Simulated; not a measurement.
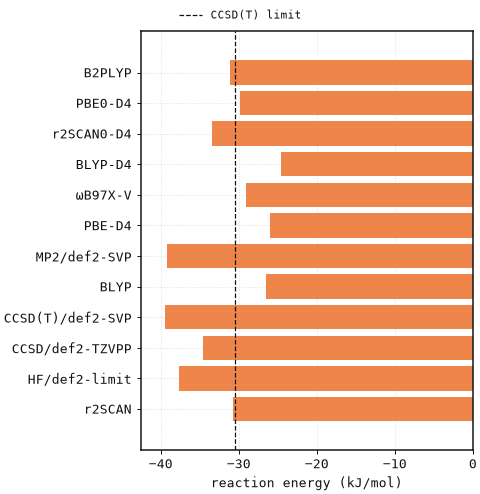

Electronic reaction energy of GeICl₃ ([Cl][Ge]([Cl])([Cl])[I]) + SiSbH₄F ([F][SbH][SiH3]) → GeICl₂F ([F][Ge]([Cl])([Cl])[I]) + SiSbH₄Cl ([SiH3][SbH][Cl]) (SMILES in brackets) at several levels (functionals in def2-TZVPP unless a basis is named), isolated molecules at PBE0-D4 triple-zeta geometries, minima by their frequencies, no zero-point or thermal terms. The line is frozen-core CCSD(T) at the basis limit (MP2 extrapolated from triple and quadruple zeta, plus CCSD(T) less MP2 in a smaller set). B2PLYP holds a correlation term that converges slowly with the basis, so part of the distance to the limit is basis error. No dispersion term is added to B2PLYP, BLYP and r2SCAN. The distance of MP2/def2-SVP, CCSD(T)/def2-SVP and CCSD/def2-TZVPP to the limit includes basis error. Core potentials past Kr.

Question: What do zero-point energy and temperature add?

Answer: Zero-point change 1.0 kJ/mol; at 298.15 K and 1 bar the CCSD(T) limit plus thermal terms gives an enthalpy of reaction of −29.9 and a free energy of −32.4 kJ/mol (harmonic PBE0-D4 modes, ideal gas).

Question: Give the values.

Answer:
```
           level  kJ/mol  less CCSD(T) limit
          B2PLYP   −31.2                −0.7
         PBE0-D4   −29.9                 0.6
      r2SCAN0-D4   −33.4                −2.9
         BLYP-D4   −24.6                 5.9
         ωB97X-V   −29.1                 1.4
          PBE-D4   −26.0                 4.4
    MP2/def2-SVP   −39.1                −8.7
            BLYP   −26.5                 3.9
CCSD(T)/def2-SVP   −39.4                −9.0
 CCSD/def2-TZVPP   −34.6                −4.1
   HF/def2-limit   −37.6                −7.2
          r2SCAN   −30.8                −0.3
   CCSD(T) limit   −30.5                 0.0
```

Note: no scalar relativity up to krypton; outer-core shells are correlated without core-valence functions, which makes the correlated values less sure; spin-orbit coupling is left out, and with Sb and I it can shift these values.
